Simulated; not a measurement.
# Run report: Si$_{2}$H$_{6}$, molecular dynamics (part 1 of 4)

System: Si$_{2}$H$_{6}$.
Method: RKS PBE0/cc-pVDZ.

It belongs to a series of runs on one base structure; here: dynamics from the highest image of the converged band. Figures and captions count atoms from 1; the log counts them from 0 in places.

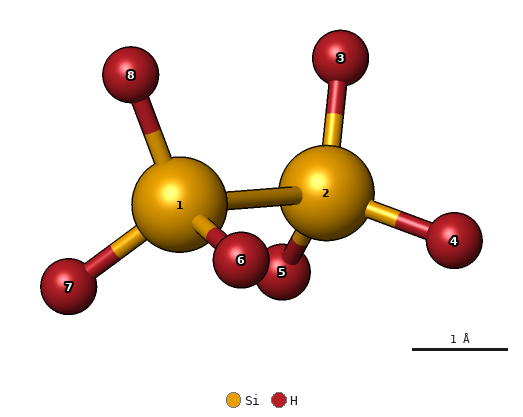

**Figure 1.** The structure as given in the input (ball-and-stick view, seen at a tilt; atoms are numbered from 1 in the order of the input). Bond lengths as drawn: H–Si 1.50 Å and Si–Si 2.36 Å.

The input
```yaml
crystal:
  periodic: [false, false, false]
  atoms:
    - { symbol: Si, position_ang: [0.342598, -0.010209, -0.042255] }
    - { symbol: Si, position_ang: [1.039477, 0.01033, 2.215218] }
    - { symbol: H, position_ang: [0.13514, -0.85024, 3.046814] }
    - { symbol: H, position_ang: [2.439301, -0.513103, 2.339671] }
    - { symbol: H, position_ang: [1.004608, 1.405457, 2.763138] }
    - { symbol: H, position_ang: [1.443228, -0.512992, -0.925866] }
    - { symbol: H, position_ang: [-0.030523, 1.372622, -0.487348] }
    - { symbol: H, position_ang: [-0.851628, -0.901867, -0.215468] }
basis:
  gaussian: { orbitals: cc-pVDZ }
hamiltonian:
  xc: pbe0
md:
  timestep: 0.5
  n_steps: 200
  ensemble: nve
  temperature: 100.0
  initial_velocities: maxwell_boltzmann
  seed: 7076
```

Launched with:
```bash
dft run input.yaml --threads 1 --pin off --max-ram 2048MiB --backend cpu --events-out ev --progress --plain --runs-dir out
```

What the program printed
```
Engine: dft, aarch64-unknown-linux-gnu
Functional definition: PBE0
  parameter a = 0.25
  parameter kappa = 0.804
  parameter beta = 0.06672455060314922
  exchange = (1 - a)*pbe_x(kappa = kappa, mu = beta*pi^2/3) + a*exact_x
  correlation = pbe_c(beta = beta)
730 factors; integrals over basis functions are off by at most 4.1e-4 eV
mean field evaluation 1: about -15845.2768 eV, gradient 7.7e0 eV
mean field evaluation 2: about -15845.5107 eV, gradient 2.2e0 eV
mean field evaluation 4: about -15845.5302 eV, gradient 1.2e-1 eV
mean field evaluation 8: about -15845.5288 eV, gradient 4.5e-4 eV
mean field -15845.52882004 eV, -582.3124436511 hartree, gradient 4.1e-5 eV, S^2 0.000000; 0 other end points of the search recorded, 0 dependent functions left out
the calculation of the forces begins
reference -15845.52884906 eV, -582.3124447179 hartree; 17, 17 occupied and 49, 49 virtual orbitals, 730 factors
md step     0: t =     0.00 fs  T =   100.0 K  F+E_penalty+E_count = -15845.52882004 eV  E_kin = 0.077556 eV  conserved = -15845.45126404 eV  (19 SCF iters)
these checks for a lower state are left out or cut short: starts, cluster_reference, orbital_swaps, neighbouring_geometries, increment
730 factors; integrals over basis functions are off by at most 4.1e-4 eV
mean field evaluation 16: about -15845.5277 eV, gradient 1.1e-5 eV
mean field -15845.52774920 eV, -582.3124042986 hartree, gradient 1.1e-5 eV, S^2 0.000000; 0 other end points of the search recorded, 0 dependent functions left out
the calculation of the forces begins
reference -15845.52777821 eV, -582.3124053647 hartree; 17, 17 occupied and 49, 49 virtual orbitals, 730 factors
md step     1: t =     0.50 fs  T =    98.6 K  F+E_penalty+E_count = -15845.52774920 eV  E_kin = 0.076495 eV  conserved = -15845.45125391 eV  (19 SCF iters)
[... from here on the SCF iterations and repeated set-up lines of each step are left out, up to the last step ...]
md step     2: t =     1.00 fs  T =    94.2 K  F+E_penalty+E_count = -15845.52429034 eV  E_kin = 0.073070 eV  conserved = -15845.45122041 eV  (19 SCF iters)
md step     3: t =     1.50 fs  T =    87.4 K  F+E_penalty+E_count = -15845.51897536 eV  E_kin = 0.067807 eV  conserved = -15845.45116837 eV  (19 SCF iters)
md step     4: t =     2.00 fs  T =    79.3 K  F+E_penalty+E_count = -15845.51262340 eV  E_kin = 0.061516 eV  conserved = -15845.45110718 eV  (18 SCF iters)
md step     5: t =     2.50 fs  T =    71.1 K  F+E_penalty+E_count = -15845.50619878 eV  E_kin = 0.055151 eV  conserved = -15845.45104780 eV  (19 SCF iters)
md step     6: t =     3.00 fs  T =    64.0 K  F+E_penalty+E_count = -15845.50063618 eV  E_kin = 0.049635 eV  conserved = -15845.45100167 eV  (19 SCF iters)
md step     7: t =     3.50 fs  T =    58.9 K  F+E_penalty+E_count = -15845.49666343 eV  E_kin = 0.045686 eV  conserved = -15845.45097731 eV  (16 SCF iters)
md step     8: t =     4.00 fs  T =    56.3 K  F+E_penalty+E_count = -15845.49466515 eV  E_kin = 0.043686 eV  conserved = -15845.45097912 eV  (16 SCF iters)
md step     9: t =     4.50 fs  T =    56.2 K  F+E_penalty+E_count = -15845.49461580 eV  E_kin = 0.043610 eV  conserved = -15845.45100575 eV  (16 SCF iters)
md step    10: t =     5.00 fs  T =    58.1 K  F+E_penalty+E_count = -15845.49609963 eV  E_kin = 0.045049 eV  conserved = -15845.45105053 eV  (19 SCF iters)
md step    11: t =     5.50 fs  T =    61.0 K  F+E_penalty+E_count = -15845.49841103 eV  E_kin = 0.047307 eV  conserved = -15845.45110393 eV  (19 SCF iters)
md step    12: t =     6.00 fs  T =    63.9 K  F+E_penalty+E_count = -15845.50070713 eV  E_kin = 0.049552 eV  conserved = -15845.45115490 eV  (19 SCF iters)
md step    13: t =     6.50 fs  T =    65.7 K  F+E_penalty+E_count = -15845.50217968 eV  E_kin = 0.050986 eV  conserved = -15845.45119378 eV  (18 SCF iters)
md step    14: t =     7.00 fs  T =    65.8 K  F+E_penalty+E_count = -15845.50220737 eV  E_kin = 0.050993 eV  conserved = -15845.45121394 eV  (19 SCF iters)
md step    15: t =     7.50 fs  T =    63.5 K  F+E_penalty+E_count = -15845.50046249 eV  E_kin = 0.049250 eV  conserved = -15845.45121249 eV  (19 SCF iters)
md step    16: t =     8.00 fs  T =    59.0 K  F+E_penalty+E_count = -15845.49695812 eV  E_kin = 0.045768 eV  conserved = -15845.45119041 eV  (19 SCF iters)
md step    17: t =     8.50 fs  T =    52.7 K  F+E_penalty+E_count = -15845.49203488 eV  E_kin = 0.040883 eV  conserved = -15845.45115187 eV  (19 SCF iters)
md step    18: t =     9.00 fs  T =    45.4 K  F+E_penalty+E_count = -15845.48629638 eV  E_kin = 0.035193 eV  conserved = -15845.45110332 eV  (19 SCF iters)
md step    19: t =     9.50 fs  T =    38.0 K  F+E_penalty+E_count = -15845.48050780 eV  E_kin = 0.029455 eV  conserved = -15845.45105235 eV  (19 SCF iters)
md step    20: t =    10.00 fs  T =    31.5 K  F+E_penalty+E_count = -15845.47547474 eV  E_kin = 0.024468 eV  conserved = -15845.45100680 eV  (20 SCF iters)
md step    21: t =    10.50 fs  T =    27.0 K  F+E_penalty+E_count = -15845.47191934 eV  E_kin = 0.020946 eV  conserved = -15845.45097359 eV  (17 SCF iters)
md step    22: t =    11.00 fs  T =    25.0 K  F+E_penalty+E_count = -15845.47036976 eV  E_kin = 0.019412 eV  conserved = -15845.45095769 eV  (16 SCF iters)
md step    23: t =    11.50 fs  T =    25.9 K  F+E_penalty+E_count = -15845.47107819 eV  E_kin = 0.020116 eV  conserved = -15845.45096195 eV  (16 SCF iters)
md step    24: t =    12.00 fs  T =    29.6 K  F+E_penalty+E_count = -15845.47397715 eV  E_kin = 0.022991 eV  conserved = -15845.45098616 eV  (16 SCF iters)
md step    25: t =    12.50 fs  T =    35.7 K  F+E_penalty+E_count = -15845.47868260 eV  E_kin = 0.027655 eV  conserved = -15845.45102738 eV  (16 SCF iters)
md step    26: t =    13.00 fs  T =    43.1 K  F+E_penalty+E_count = -15845.48454364 eV  E_kin = 0.033464 eV  conserved = -15845.45107974 eV  (19 SCF iters)
md step    27: t =    13.50 fs  T =    51.1 K  F+E_penalty+E_count = -15845.49073490 eV  E_kin = 0.039599 eV  conserved = -15845.45113550 eV  (18 SCF iters)
md step    28: t =    14.00 fs  T =    58.3 K  F+E_penalty+E_count = -15845.49637955 eV  E_kin = 0.045193 eV  conserved = -15845.45118606 eV  (19 SCF iters)
md step    29: t =    14.50 fs  T =    63.8 K  F+E_penalty+E_count = -15845.50068681 eV  E_kin = 0.049464 eV  conserved = -15845.45122311 eV  (19 SCF iters)
md step    30: t =    15.00 fs  T =    66.8 K  F+E_penalty+E_count = -15845.50308315 eV  E_kin = 0.051843 eV  conserved = -15845.45124004 eV  (19 SCF iters)
md step    31: t =    15.50 fs  T =    67.2 K  F+E_penalty+E_count = -15845.50331562 eV  E_kin = 0.052082 eV  conserved = -15845.45123326 eV  (19 SCF iters)
md step    32: t =    16.00 fs  T =    64.9 K  F+E_penalty+E_count = -15845.50150637 eV  E_kin = 0.050303 eV  conserved = -15845.45120322 eV  (19 SCF iters)
md step    33: t =    16.50 fs  T =    60.6 K  F+E_penalty+E_count = -15845.49814327 eV  E_kin = 0.046988 eV  conserved = -15845.45115481 eV  (19 SCF iters)
md step    34: t =    17.00 fs  T =    55.3 K  F+E_penalty+E_count = -15845.49400109 eV  E_kin = 0.042904 eV  conserved = -15845.45109682 eV  (19 SCF iters)
md step    35: t =    17.50 fs  T =    50.2 K  F+E_penalty+E_count = -15845.49000179 eV  E_kin = 0.038961 eV  conserved = -15845.45104065 eV  (19 SCF iters)
md step    36: t =    18.00 fs  T =    46.5 K  F+E_penalty+E_count = -15845.48703663 eV  E_kin = 0.036039 eV  conserved = -15845.45099751 eV  (16 SCF iters)
md step    37: t =    18.50 fs  T =    44.9 K  F+E_penalty+E_count = -15845.48578839 eV  E_kin = 0.034812 eV  conserved = -15845.45097648 eV  (16 SCF iters)
md step    38: t =    19.00 fs  T =    45.9 K  F+E_penalty+E_count = -15845.48659085 eV  E_kin = 0.035609 eV  conserved = -15845.45098185 eV  (16 SCF iters)
md step    39: t =    19.50 fs  T =    49.4 K  F+E_penalty+E_count = -15845.48936127 eV  E_kin = 0.038349 eV  conserved = -15845.45101230 eV  (15 SCF iters)
md step    40: t =    20.00 fs  T =    54.9 K  F+E_penalty+E_count = -15845.49362086 eV  E_kin = 0.042560 eV  conserved = -15845.45106105 eV  (18 SCF iters)
md step    41: t =    20.50 fs  T =    61.2 K  F+E_penalty+E_count = -15845.49859799 eV  E_kin = 0.047480 eV  conserved = -15845.45111829 eV  (19 SCF iters)
md step    42: t =    21.00 fs  T =    67.3 K  F+E_penalty+E_count = -15845.50338534 eV  E_kin = 0.052213 eV  conserved = -15845.45117261 eV  (19 SCF iters)
md step    43: t =    21.50 fs  T =    72.1 K  F+E_penalty+E_count = -15845.50711714 eV  E_kin = 0.055903 eV  conserved = -15845.45121411 eV  (20 SCF iters)
md step    44: t =    22.00 fs  T =    74.6 K  F+E_penalty+E_count = -15845.50912628 eV  E_kin = 0.057890 eV  conserved = -15845.45123592 eV  (19 SCF iters)
md step    45: t =    22.50 fs  T =    74.6 K  F+E_penalty+E_count = -15845.50905462 eV  E_kin = 0.057820 eV  conserved = -15845.45123508 eV  (19 SCF iters)
md step    46: t =    23.00 fs  T =    71.8 K  F+E_penalty+E_count = -15845.50690193 eV  E_kin = 0.055689 eV  conserved = -15845.45121257 eV  (19 SCF iters)
md step    47: t =    23.50 fs  T =    66.8 K  F+E_penalty+E_count = -15845.50301289 eV  E_kin = 0.051840 eV  conserved = -15845.45117263 eV  (19 SCF iters)
md step    48: t =    24.00 fs  T =    60.5 K  F+E_penalty+E_count = -15845.49801110 eV  E_kin = 0.046889 eV  conserved = -15845.45112186 eV  (19 SCF iters)
md step    49: t =    24.50 fs  T =    53.7 K  F+E_penalty+E_count = -15845.49269528 eV  E_kin = 0.041627 eV  conserved = -15845.45106808 eV  (19 SCF iters)
md step    50: t =    25.00 fs  T =    47.6 K  F+E_penalty+E_count = -15845.48791474 eV  E_kin = 0.036895 eV  conserved = -15845.45101928 eV  (19 SCF iters)
md step    51: t =    25.50 fs  T =    43.1 K  F+E_penalty+E_count = -15845.48444168 eV  E_kin = 0.033459 eV  conserved = -15845.45098273 eV  (16 SCF iters)
md step    52: t =    26.00 fs  T =    41.1 K  F+E_penalty+E_count = -15845.48285669 eV  E_kin = 0.031893 eV  conserved = -15845.45096369 eV  (16 SCF iters)
md step    53: t =    26.50 fs  T =    41.9 K  F+E_penalty+E_count = -15845.48346276 eV  E_kin = 0.032498 eV  conserved = -15845.45096510 eV  (16 SCF iters)
md step    54: t =    27.00 fs  T =    45.5 K  F+E_penalty+E_count = -15845.48623844 eV  E_kin = 0.035251 eV  conserved = -15845.45098697 eV  (16 SCF iters)
md step    55: t =    27.50 fs  T =    51.3 K  F+E_penalty+E_count = -15845.49083823 eV  E_kin = 0.039812 eV  conserved = -15845.45102625 eV  (16 SCF iters)
md step    56: t =    28.00 fs  T =    58.8 K  F+E_penalty+E_count = -15845.49664144 eV  E_kin = 0.045564 eV  conserved = -15845.45107724 eV  (19 SCF iters)
md step    57: t =    28.50 fs  T =    66.7 K  F+E_penalty+E_count = -15845.50284385 eV  E_kin = 0.051712 eV  conserved = -15845.45113210 eV  (19 SCF iters)
md step    58: t =    29.00 fs  T =    74.0 K  F+E_penalty+E_count = -15845.50858166 eV  E_kin = 0.057399 eV  conserved = -15845.45118219 eV  (18 SCF iters)
md step    59: t =    29.50 fs  T =    79.8 K  F+E_penalty+E_count = -15845.51307004 eV  E_kin = 0.061851 eV  conserved = -15845.45121910 eV  (19 SCF iters)
md step    60: t =    30.00 fs  T =    83.2 K  F+E_penalty+E_count = -15845.51573571 eV  E_kin = 0.064500 eV  conserved = -15845.45123615 eV  (19 SCF iters)
md step    61: t =    30.50 fs  T =    83.9 K  F+E_penalty+E_count = -15845.51632133 eV  E_kin = 0.065092 eV  conserved = -15845.45122972 eV  (18 SCF iters)
md step    62: t =    31.00 fs  T =    82.2 K  F+E_penalty+E_count = -15845.51494101 eV  E_kin = 0.063741 eV  conserved = -15845.45120021 eV  (19 SCF iters)
md step    63: t =    31.50 fs  T =    78.5 K  F+E_penalty+E_count = -15845.51207174 eV  E_kin = 0.060919 eV  conserved = -15845.45115245 eV  (19 SCF iters)
md step    64: t =    32.00 fs  T =    74.0 K  F+E_penalty+E_count = -15845.50847553 eV  E_kin = 0.057380 eV  conserved = -15845.45109518 eV  (19 SCF iters)
md step    65: t =    32.50 fs  T =    69.7 K  F+E_penalty+E_count = -15845.50506054 eV  E_kin = 0.054021 eV  conserved = -15845.45103962 eV  (20 SCF iters)
md step    66: t =    33.00 fs  T =    66.7 K  F+E_penalty+E_count = -15845.50270496 eV  E_kin = 0.051708 eV  conserved = -15845.45099731 eV  (18 SCF iters)
md step    67: t =    33.50 fs  T =    65.9 K  F+E_penalty+E_count = -15845.50207822 eV  E_kin = 0.051101 eV  conserved = -15845.45097699 eV  (16 SCF iters)
md step    68: t =    34.00 fs  T =    67.7 K  F+E_penalty+E_count = -15845.50350188 eV  E_kin = 0.052519 eV  conserved = -15845.45098322 eV  (16 SCF iters)
md step    69: t =    34.50 fs  T =    72.0 K  F+E_penalty+E_count = -15845.50687998 eV  E_kin = 0.055865 eV  conserved = -15845.45101450 eV  (18 SCF iters)
md step    70: t =    35.00 fs  T =    78.2 K  F+E_penalty+E_count = -15845.51171857 eV  E_kin = 0.060654 eV  conserved = -15845.45106465 eV  (19 SCF iters)
md step    71: t =    35.50 fs  T =    85.2 K  F+E_penalty+E_count = -15845.51722532 eV  E_kin = 0.066102 eV  conserved = -15845.45112355 eV  (19 SCF iters)
md step    72: t =    36.00 fs  T =    91.9 K  F+E_penalty+E_count = -15845.52246695 eV  E_kin = 0.071287 eV  conserved = -15845.45117997 eV  (19 SCF iters)
md step    73: t =    36.50 fs  T =    97.1 K  F+E_penalty+E_count = -15845.52654530 eV  E_kin = 0.075321 eV  conserved = -15845.45122390 eV  (19 SCF iters)
md step    74: t =    37.00 fs  T =    99.9 K  F+E_penalty+E_count = -15845.52875575 eV  E_kin = 0.077507 eV  conserved = -15845.45124830 eV  (19 SCF iters)
md step    75: t =    37.50 fs  T =    99.9 K  F+E_penalty+E_count = -15845.52870019 eV  E_kin = 0.077450 eV  conserved = -15845.45125026 eV  (19 SCF iters)
md step    76: t =    38.00 fs  T =    96.8 K  F+E_penalty+E_count = -15845.52633838 eV  E_kin = 0.075108 eV  conserved = -15845.45122998 eV  (19 SCF iters)
md step    77: t =    38.50 fs  T =    91.3 K  F+E_penalty+E_count = -15845.52198053 eV  E_kin = 0.070789 eV  conserved = -15845.45119171 eV  (19 SCF iters)
md step    78: t =    39.00 fs  T =    83.9 K  F+E_penalty+E_count = -15845.51622467 eV  E_kin = 0.065083 eV  conserved = -15845.45114173 eV  (19 SCF iters)
md step    79: t =    39.50 fs  T =    75.8 K  F+E_penalty+E_count = -15845.50985750 eV  E_kin = 0.058770 eV  conserved = -15845.45108766 eV  (19 SCF iters)
md step    80: t =    40.00 fs  T =    67.9 K  F+E_penalty+E_count = -15845.50373373 eV  E_kin = 0.052696 eV  conserved = -15845.45103736 eV  (19 SCF iters)
md step    81: t =    40.50 fs  T =    61.4 K  F+E_penalty+E_count = -15845.49865090 eV  E_kin = 0.047653 eV  conserved = -15845.45099779 eV  (19 SCF iters)
md step    82: t =    41.00 fs  T =    57.1 K  F+E_penalty+E_count = -15845.49523649 eV  E_kin = 0.044262 eV  conserved = -15845.45097455 eV  (18 SCF iters)
md step    83: t =    41.50 fs  T =    55.3 K  F+E_penalty+E_count = -15845.49385968 eV  E_kin = 0.042889 eV  conserved = -15845.45097073 eV  (16 SCF iters)
md step    84: t =    42.00 fs  T =    56.2 K  F+E_penalty+E_count = -15845.49458112 eV  E_kin = 0.043594 eV  conserved = -15845.45098688 eV  (18 SCF iters)
md step    85: t =    42.50 fs  T =    59.5 K  F+E_penalty+E_count = -15845.49714542 eV  E_kin = 0.046125 eV  conserved = -15845.45102040 eV  (19 SCF iters)
md step    86: t =    43.00 fs  T =    64.4 K  F+E_penalty+E_count = -15845.50102091 eV  E_kin = 0.049955 eV  conserved = -15845.45106623 eV  (19 SCF iters)
md step    87: t =    43.50 fs  T =    70.1 K  F+E_penalty+E_count = -15845.50548131 eV  E_kin = 0.054364 eV  conserved = -15845.45111737 eV  (20 SCF iters)
md step    88: t =    44.00 fs  T =    75.5 K  F+E_penalty+E_count = -15845.50971955 eV  E_kin = 0.058554 eV  conserved = -15845.45116551 eV  (19 SCF iters)
md step    89: t =    44.50 fs  T =    79.7 K  F+E_penalty+E_count = -15845.51297939 eV  E_kin = 0.061777 eV  conserved = -15845.45120239 eV  (19 SCF iters)
md step    90: t =    45.00 fs  T =    81.8 K  F+E_penalty+E_count = -15845.51468557 eV  E_kin = 0.063464 eV  conserved = -15845.45122121 eV  (19 SCF iters)
md step    91: t =    45.50 fs  T =    81.7 K  F+E_penalty+E_count = -15845.51455112 eV  E_kin = 0.063333 eV  conserved = -15845.45121776 eV  (19 SCF iters)
md step    92: t =    46.00 fs  T =    79.2 K  F+E_penalty+E_count = -15845.51264215 eV  E_kin = 0.061451 eV  conserved = -15845.45119156 eV  (19 SCF iters)
md step    93: t =    46.50 fs  T =    75.1 K  F+E_penalty+E_count = -15845.50938353 eV  E_kin = 0.058237 eV  conserved = -15845.45114637 eV  (19 SCF iters)
md step    94: t =    47.00 fs  T =    70.2 K  F+E_penalty+E_count = -15845.50549750 eV  E_kin = 0.054408 eV  conserved = -15845.45108994 eV  (19 SCF iters)
md step    95: t =    47.50 fs  T =    65.6 K  F+E_penalty+E_count = -15845.50187989 eV  E_kin = 0.050847 eV  conserved = -15845.45103295 eV  (19 SCF iters)
md step    96: t =    48.00 fs  T =    62.5 K  F+E_penalty+E_count = -15845.49943241 eV  E_kin = 0.048446 eV  conserved = -15845.45098679 eV  (18 SCF iters)
md step    97: t =    48.50 fs  T =    61.8 K  F+E_penalty+E_count = -15845.49888390 eV  E_kin = 0.047923 eV  conserved = -15845.45096132 eV  (19 SCF iters)
md step    98: t =    49.00 fs  T =    64.1 K  F+E_penalty+E_count = -15845.50063832 eV  E_kin = 0.049676 eV  conserved = -15845.45096189 eV  (19 SCF iters)
md step    99: t =    49.50 fs  T =    69.2 K  F+E_penalty+E_count = -15845.50468735 eV  E_kin = 0.053698 eV  conserved = -15845.45098889 eV  (19 SCF iters)
md step   100: t =    50.00 fs  T =    76.8 K  F+E_penalty+E_count = -15845.51060591 eV  E_kin = 0.059569 eV  conserved = -15845.45103691 eV  (19 SCF iters)
md step   101: t =    50.50 fs  T =    85.8 K  F+E_penalty+E_count = -15845.51763410 eV  E_kin = 0.066537 eV  conserved = -15845.45109695 eV  (19 SCF iters)
md step   102: t =    51.00 fs  T =    95.0 K  F+E_penalty+E_count = -15845.52482186 eV  E_kin = 0.073664 eV  conserved = -15845.45115765 eV  (19 SCF iters)
md step   103: t =    51.50 fs  T =   103.1 K  F+E_penalty+E_count = -15845.53120485 eV  E_kin = 0.079996 eV  conserved = -15845.45120838 eV  (19 SCF iters)
md step   104: t =    52.00 fs  T =   109.3 K  F+E_penalty+E_count = -15845.53597162 eV  E_kin = 0.084730 eV  conserved = -15845.45124122 eV  (19 SCF iters)
md step   105: t =    52.50 fs  T =   112.6 K  F+E_penalty+E_count = -15845.53859093 eV  E_kin = 0.087339 eV  conserved = -15845.45125186 eV  (19 SCF iters)
md step   106: t =    53.00 fs  T =   113.0 K  F+E_penalty+E_count = -15845.53888171 eV  E_kin = 0.087642 eV  conserved = -15845.45123998 eV  (19 SCF iters)
```

Cost: the PBE0/cc-pVDZ dynamics run behind this (8 atoms in its input) took 6.4 min of wall time on one thread of Arm Neoverse V1, with a peak memory of 0.12 GiB. The host was shared, and the program was a development build.
